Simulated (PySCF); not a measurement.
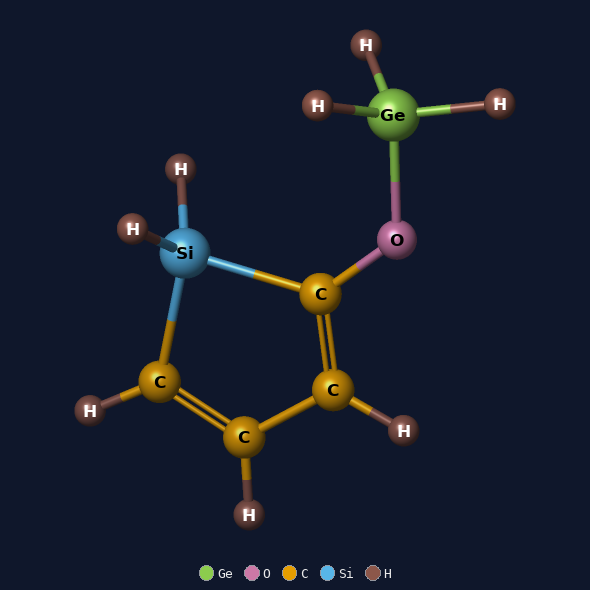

The geometry was computed by an optimisation with GFN2-xTB. No frequency run is at hand to confirm it as a minimum. Level of theory: CAM-B3LYP/def2-SVPD, gas phase (PySCF 2.14.0). Excitations: vertical, linear response.

**Estimate the HOMO–LUMO gap.**

7.04 eV.

**Give the HOMO energy (Kohn–Sham orbital) at this level.**

−7.12 eV.

**Give the lowest vertical singlet excitation at this level.**

3.90 eV.

**Estimate the dipole moment.**

1.36 D.

The geometry is semi-empirical. Around Ge, Si such bond lengths and angles can be off by a tenth of an ångström or more and by several degrees, and values that hang on the shape move with them.

The TDDFT CAM-B3LYP/def2-SVPD run behind this (15 atoms in its input) took 2.3 min of wall time on one thread of Intel Xeon at 2.5 GHz, with a peak memory of 1 GiB. The host was shared with other jobs, which can slow a run.
